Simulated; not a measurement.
# Bands of Cl-SiSi-Cl chair monolayer along high-symmetry lines

Cl-SiSi-Cl chair monolayer; a = 3.894 Å in the plane. The plot shows bands computed with PBE (a plane-wave cutoff of 420 eV and 18 × 18 × 1 k-points). Zero is the top of the valence band.

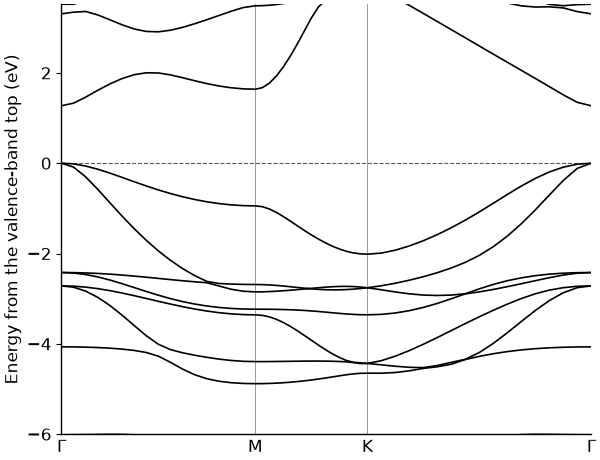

Both band edges lie at Γ on this path. The gap is 1.27 eV and direct on this path, to within 0.01 eV. The uppermost set of filled bands, seven in number, spans 4.9 eV on these lines. Gaps from PBE tend to fall short of measured ones, often by a third or more.

| point | highest filled (eV) | lowest empty (eV) | difference (eV) |
| --- | --- | --- | --- |
| Γ | 0.00 | 1.27 | 1.27 |
| M | −0.95 | 1.64 | 2.58 |
| K | −2.02 | 3.96 | 5.98 |

Some of these levels lie outside the frame of the plot.

Cost of the run (SCF, bands and DOS, PBE-D3(BJ), SiCl, 4 atoms, k-mesh 18×18×1, cutoff 420 eV): 13 s of wall time on 2 threads of Intel Xeon Platinum 8259CL at 2.50GHz (Skylake/Cascade Lake), shared host.
